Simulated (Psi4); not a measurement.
**BH2Cl: single-point calculation**

BH2Cl, SMILES BCl, computed with CCSD(T)/cc-pVDZ, RHF (Psi4 1.11).

The geometry was optimised with B97-3c/def2-mTZVP.

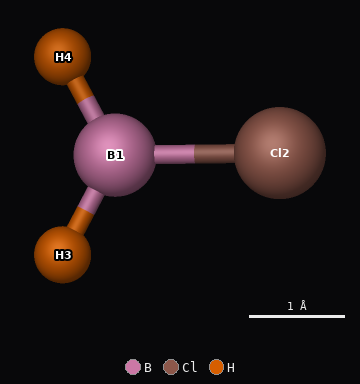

*The structure (ball-and-stick view, seen on its broad side; atoms are numbered from 1 in the order of the input).*

Bond lengths as drawn: B–Cl 1.75 Å and B–H 1.19 Å.

The input (input.inp)
```
memory 1600 MB

molecule system {
  0 1
  B     -0.125612     0.024233    -0.079984
  Cl     1.368126    -0.396187     0.722849
  H     -1.110716    -0.556483     0.236200
  H     -0.093197     0.872890    -0.908455
}

set scf_type pk
set freeze_core true

e_tot, wfn = energy("ccsd(t)/cc-pVDZ", return_wfn=True)
```

Command:
```bash
psi4 -n 1 input.inp input.out
```

Log
```
Psi4 1.11 release

   => Loading Basis Set <=

    Name: CC-PVDZ
    Role: ORBITAL
    Keyword: BASIS

         ---------------------------------------------------------
                                   SCF
                              RHF Reference
                        1 Threads,   1525 MiB Core
         ---------------------------------------------------------

  ==> Geometry <==

    Molecular point group: c1
    Full point group: C1

    Geometry (in Angstrom), charge = 0, multiplicity = 1:

       Center              X                  Y                   Z               Mass
    ------------   -----------------  -----------------  -----------------  -----------------
         B           -1.068349486493     0.300696443291    -0.574196012574    11.009305360000
         CL           0.425388513507    -0.119723556709     0.228636987426    34.968852682000
         H           -2.053453486493    -0.280019556709    -0.258012012574     1.007825032230
         H           -1.035934486493     1.149353443291    -1.402667012574     1.007825032230

  Running in c1 symmetry.

  Rotational constants: A =      7.62266  B =      0.51985  C =      0.48666 [cm^-1]
  Rotational constants: A = 228521.68775  B =  15584.65138  C =  14589.66964 [MHz]
  Nuclear repulsion =   37.565570795107682

  Charge       = 0
  Multiplicity = 1
  Electrons    = 24
  Nalpha       = 12
  Nbeta        = 12

  ==> Algorithm <==

  SCF Algorithm Type is PK.
  DIIS enabled.
  MOM disabled.
  Fractional occupation disabled.
  Guess Type is SAD.
  Energy threshold   = 1.00e-08
  Density threshold  = 1.00e-08
  Integral threshold = 1.00e-12

  ==> Primary Basis <==

  Basis Set: CC-PVDZ
    Blend: CC-PVDZ
    Number of shells: 20
    Number of basis functions: 42
    Number of Cartesian functions: 44
    Spherical Harmonics?: true
    Max angular momentum: 2

  ==> Integral Setup <==

  Using in-core PK algorithm.
   Calculation information:
      Number of atoms:                   4
      Number of AO shells:              20
      Number of primitives:             82
      Number of atomic orbitals:        44
      Number of basis functions:        42

      Integral cutoff                 1.00e-12
      Number of threads:                 1

  Performing in-core PK
  Using 816312 doubles for integral storage.
  We computed 22155 shell quartets total.
  Whereas there are 22155 unique shell quartets.

  ==> DiskJK: Disk-Based J/K Matrices <==

    J tasked:                  Yes
    K tasked:                  Yes
    wK tasked:                  No
    Memory [MiB]:             1144
    Schwarz Cutoff:          1E-12

  Minimum eigenvalue in the overlap matrix is 1.5123446209E-02.
  Reciprocal condition number of the overlap matrix is 3.8772097671E-03.
    Using symmetric orthogonalization.

  ==> Pre-Iterations <==

  SCF Guess: Superposition of Atomic Densities via on-the-fly atomic UHF (no occupation information).

   -------------------------
    Irrep   Nso     Nmo
   -------------------------
     A         42      42
   -------------------------
    Total      42      42
   -------------------------

  ==> Iterations <==

                        Total Energy        Delta E     RMS |[F,P]|

   @RHF iter SAD:  -484.84674269072343   -4.84847e+02   0.00000e+00
   @RHF iter   1:  -485.36496981313081   -5.18227e-01   2.38892e-03 DIIS/ADIIS
   @RHF iter   2:  -485.37355854956189   -8.58874e-03   6.79093e-04 DIIS/ADIIS
   @RHF iter   3:  -485.37451483571721   -9.56286e-04   2.97174e-04 DIIS/ADIIS
   @RHF iter   4:  -485.37467997512442   -1.65139e-04   6.04979e-05 DIIS
   @RHF iter   5:  -485.37469425260167   -1.42775e-05   1.91503e-05 DIIS
   @RHF iter   6:  -485.37469557581176   -1.32321e-06   4.46964e-06 DIIS
   @RHF iter   7:  -485.37469563225756   -5.64458e-08   6.50171e-07 DIIS
   @RHF iter   8:  -485.37469563316722   -9.09665e-10   8.85953e-08 DIIS
   @RHF iter   9:  -485.37469563318638   -1.91562e-11   1.08733e-08 DIIS
   @RHF iter  10:  -485.37469563318712   -7.38964e-13   2.12662e-09 DIIS
  Energy and wave function converged.

  ==> Post-Iterations <==

    Orbital Energies [Eh]
    ---------------------

    Doubly Occupied:

       1A   -104.833450     2A    -10.562143     3A     -8.029200
       4A     -8.027153     5A     -8.026405     6A     -7.675143
       7A     -1.115089     8A     -0.707661     9A     -0.565101
      10A     -0.540401    11A     -0.484119    12A     -0.437847

    Virtual:

      13A      0.072494    14A      0.219638    15A      0.246644
      16A      0.313329    17A      0.389363    18A      0.421359
      19A      0.459913    20A      0.472510    21A      0.663579
      22A      0.684850    23A      0.742365    24A      0.791881
      25A      0.793394    26A      0.811570    27A      0.895944
      28A      0.951195    29A      1.013068    30A      1.061521
      31A      1.121827    32A      1.216859    33A      1.322771
      34A      1.392224    35A      1.411492    36A      1.603055
      37A      1.815124    38A      1.957277    39A      2.038461
      40A      2.243595    41A      2.577376    42A      2.597076

    Final Occupation by Irrep:
              A
    DOCC [    12 ]
    NA   [    12 ]
    NB   [    12 ]

  @RHF Final Energy:  -485.37469563318712

   => Energetics <=

    Nuclear Repulsion Energy =             37.5655707951076820
    One-Electron Energy =                -743.8731103422310298
    Two-Electron Energy =                 220.9328439139362956
    Total Energy =                       -485.3746956331871161

Computation Completed

Properties will be evaluated at   0.000000,   0.000000,   0.000000 [a0]

Properties computed using the SCF density matrix

 Multipole Moments:

 ------------------------------------------------------------------------------------
     Multipole            Electronic (a.u.)      Nuclear  (a.u.)        Total (a.u.)
 ------------------------------------------------------------------------------------

 L = 1.  Multiply by 2.5417464519 to convert [e a0] to [Debye]
 Dipole X            :          1.9219617           -2.2667845           -0.3448228
 Dipole Y            :         -0.5407057            0.6378121            0.0971064
 Dipole Z            :          1.0332907           -1.2185527           -0.1852620
 Magnitude           :                                                    0.4033044

 ------------------------------------------------------------------------------------

	total time  =          1 seconds =       0.02 minutes
 MINTS: Wrapper to libmints.

   Calculation information:
      Number of threads:                 1
      Number of atoms:                   4
      Number of AO shells:              20
      Number of SO shells:              20
      Number of primitives:             82
      Number of atomic orbitals:        44
      Number of basis functions:        42

      Number of irreps:                  1
      Integral cutoff                 1.00e-12
      Number of functions per irrep: [  42 ]

 OEINTS: Overlap, kinetic, potential, dipole, and quadrupole integrals
         stored in file 35.

      Computing two-electron integrals...done
      Computed 390487 non-zero two-electron integrals.
        Stored in file 33.

	Wfn Parameters:
	--------------------
	Wavefunction         = CCSD_T
	Number of irreps     = 1
	Number of MOs        = 42
	Number of active MOs = 36
	AO-Basis             = NONE
	Semicanonical        = false
	Reference            = RHF
	Print Level          = 1

	IRREP	# MOs	# FZDC	# DOCC	# SOCC	# VIRT	# FZVR
	-----	-----	------	------	------	------	------
	 A	   42	    6	    6	    0	    30	    0
	Transforming integrals...
	IWL integrals will be deleted.
	(OO|OO)...
	Presorting SO-basis two-electron integrals.
	Sorting File: SO Ints (nn|nn) nbuckets = 1
	Constructing frozen core operators
	Starting first half-transformation.
	Sorting half-transformed integrals.
	First half integral transformation complete.
	Starting second half-transformation.
	Two-electron integral transformation complete.
	(OO|OV)...
	Starting second half-transformation.
	Two-electron integral transformation complete.
	(OO|VV)...
	Starting second half-transformation.
	Two-electron integral transformation complete.
	(OV|OO)...
	Starting first half-transformation.
	Sorting half-transformed integrals.
	First half integral transformation complete.
	Starting second half-transformation.
	Two-electron integral transformation complete.
	(OV|OV)...
	Starting second half-transformation.
	Two-electron integral transformation complete.
	(OV|VV)...
	Starting second half-transformation.
	Two-electron integral transformation complete.
	(VV|OO)...
	Starting first half-transformation.
	Sorting half-transformed integrals.
	First half integral transformation complete.
	Starting second half-transformation.
	Two-electron integral transformation complete.
	(VV|OV)...
	Starting second half-transformation.
	Two-electron integral transformation complete.
	(VV|VV)...
	Starting second half-transformation.
	Two-electron integral transformation complete.
	Frozen core energy     =   -492.07122459701276

	Size of irrep 0 of <ab|cd> integrals:      0.810 (MW) /      6.480 (MB)
	Total:                                     0.810 (MW) /      6.480 (MB)

	Size of irrep 0 of <ia|bc> integrals:      0.162 (MW) /      1.296 (MB)
	Total:                                     0.162 (MW) /      1.296 (MB)

	Size of irrep 0 of tijab amplitudes:       0.032 (MW) /      0.259 (MB)
	Total:                                     0.032 (MW) /      0.259 (MB)

	Nuclear Rep. energy          =     37.56557079510768
	SCF energy                   =   -485.37469563318712
	One-electron energy          =    -54.03764879569840
	Two-electron energy          =     23.16860696441729
	Reference energy             =   -485.37469563318621

	total time  =          0 seconds =       0.00 minutes
            **************************
            *                        *
            *        CCENERGY        *
            *                        *
            **************************

    Nuclear Rep. energy (wfn)     =   37.565570795107682
    SCF energy          (wfn)     = -485.374695633187116
    Reference energy    (file100) = -485.374695633186207

    Input parameters:
    -----------------
    Wave function   =     CCSD_T
    Reference wfn   =     RHF
    Brueckner       =     No
    Memory (Mbytes) =     1600.0
    Maxiter         =     50
    R_Convergence   =     1.0e-07
    E_Convergence   =     1.0e-06
    Restart         =     Yes
    DIIS            =     Yes
    AO Basis        =     NONE
    ABCD            =     NEW
    Cache Level     =     2
    Cache Type      =     LOW
    Print Level     =     1
    Num. of threads =     1
    # Amps to Print =     10
    Print MP2 Amps? =     No
    Analyze T2 Amps =     No
    Print Pair Ener =     No
    Local CC        =     No
    SCS-MP2         =     False
    SCSN-MP2        =     False
    SCS-CCSD        =     False

MP2 correlation energy -0.2217486467206859
                Solving CC Amplitude Equations
                ------------------------------
  Iter             Energy              RMS        T1Diag      D1Diag    New D1Diag    D2Diag
  ----     ---------------------    ---------   ----------  ----------  ----------   --------
     0        -0.221748646720686    0.000e+00    0.000000    0.000000    0.000000    0.117696
     1        -0.242312707540178    5.040e-02    0.008014    0.024199    0.024199    0.127807
     2        -0.249100408543651    1.619e-02    0.009974    0.030557    0.030557    0.135192
     3        -0.250040714488742    6.921e-03    0.011804    0.036944    0.036944    0.136738
     4        -0.250032893855727    2.672e-03    0.012915    0.041122    0.041122    0.136788
     5        -0.250030306940301    7.905e-04    0.013241    0.042416    0.042416    0.136684
     6        -0.250031198669847    1.827e-04    0.013302    0.042666    0.042666    0.136661
     7        -0.250031967728885    4.243e-05    0.013305    0.042685    0.042685    0.136660
     8        -0.250032125379495    1.191e-05    0.013307    0.042691    0.042691    0.136661
     9        -0.250031977946192    3.230e-06    0.013306    0.042692    0.042692    0.136661
    10        -0.250031985706252    9.772e-07    0.013307    0.042692    0.042692    0.136661
    11        -0.250032001007474    2.755e-07    0.013307    0.042692    0.042692    0.136661
    12        -0.250032010942632    8.795e-08    0.013307    0.042692    0.042692    0.136661

    Iterations converged.

    Largest TIA Amplitudes:
              4   0         0.0397577746
              4   7         0.0144706266
              2   3         0.0049591755
              3  17         0.0046019579
              5   3        -0.0042864855
              3  23         0.0042450030
              4  13         0.0041985888
              1   2         0.0041739189
              1   1         0.0040743762
              1  17        -0.0039316449

    Largest TIjAb Amplitudes:
      4   4   0   0        -0.0367892032
      1   1   0   0        -0.0357709432
      3   3   5   5        -0.0353469279
      4   4  13  13        -0.0281829228
      4   4  15  15        -0.0275815010
      5   5  15  15        -0.0253557425
      4   4  10  10        -0.0249692137
      4   4  16  16        -0.0234726112
      5   5  16  16        -0.0229735016
      3   3   9   9        -0.0227605715

    SCF energy       (wfn)                    = -485.374695633187116
    Reference energy (file100)                = -485.374695633186207

    Opposite-spin MP2 correlation energy      =   -0.170966642771322
    Same-spin MP2 correlation energy          =   -0.050782003949364
    Singles MP2 correlation energy            =   -0.000000000000000
    MP2 correlation energy                    =   -0.221748646720686
      * MP2 total energy                      = -485.596444279906905

    Opposite-spin CCSD correlation energy     =   -0.200673586892830
    Same-spin CCSD correlation energy         =   -0.049358424049802
    Singles CCSD correlation energy           =    0.000000000000000
    CCSD correlation energy                   =   -0.250032010942632
      * CCSD total energy                     = -485.624727644128825

            **************************
            *                        *
            *        CCTRIPLES       *
            *                        *
            **************************

    Wave function   =    CCSD_T
    Reference wfn   =      RHF

    Nuclear Rep. energy (wfn)                =   37.565570795107682
    SCF energy          (wfn)                = -485.374695633187116
    Reference energy    (file100)            = -485.374695633186207
    CCSD energy         (file100)            =   -0.250032010942632
    Total CCSD energy   (file100)            = -485.624727644128825

    Number of ijk index combinations:               56
    Approx. words needed per explicit thread:          108000
    Number of threads for explicit ijk threading:    1

    MKL num_threads set to 1 for explicit threading.

    (T) energy                                =   -0.005585954840319
      * CCSD(T) total energy                  = -485.630313598969167

    Psi4 run time: 0:00:03.68
```

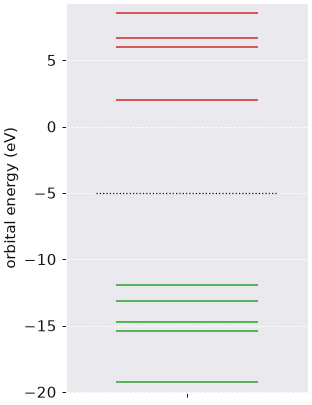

*Orbital energies near the frontier (SCF reference); the dotted line parts filled from empty levels, and levels within 0.02 eV of each other stand side by side.*

Highest filled −11.91 eV, lowest empty 1.97 eV, 13.88 eV apart.

Results in brief

```csv
quantity,value
outcome,converged
total energy,−485.630314 hartree
SCF energy,−485.374696 hartree
MP2 energy,−485.596444 hartree
CCSD energy,−485.624728 hartree
correlation energy,−0.255618 hartree
(T) correction,−0.005586 hartree
basis functions,42
T1 diagnostic,0.013
HOMO of the SCF reference,−11.91 eV
LUMO of the SCF reference,1.97 eV
hardware,"1 thread of Intel Xeon (Sapphire Rapids), 16 GiB of memory available, shared host"
wall time,4.8 s
peak memory,0.29 GiB
```
